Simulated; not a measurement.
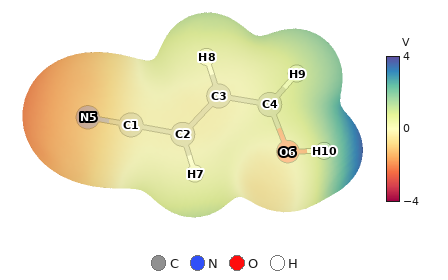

Figure 1: C₄H₄NO (SMILES N#C[CH]/C=C\O) (doublet). The electrostatic potential painted on the density surface at 0.002 e/bohr³, seen across its widest extent; red is negative and blue positive.

Geometry: r2SCAN-D4/def2-SVP.

Level of theory: isolated molecule in a Gaussian basis; Kohn-Sham density functional theory, functional PBE0.

```xyz
10

C    -0.6245   -0.4489    1.8580
C     0.1137   -0.6105    0.6750
C     1.3143   -1.3342    0.6216
C     2.0545   -1.5049   -0.5304
N    -1.2472   -0.3096    2.8419
O     1.6441   -0.9661   -1.6958
H    -0.2801   -0.1452   -0.2343
H     1.7024   -1.7965    1.5332
H     2.9883   -2.0771   -0.5333
H     2.2731   -1.1797   -2.3957
```

> Where is the surface potential most negative and most positive?

The most negative region (about −2.0 V) lies over N5, the most positive (about +3.5 V) over H10. N5 is a likely acceptor of a hydrogen bond.

The run behind this (10 atoms in its input) took 22 s of wall time on 2 threads of Intel Xeon at 2.5 GHz (Skylake/Cascade Lake). The host was shared with other jobs. The program was a development build.
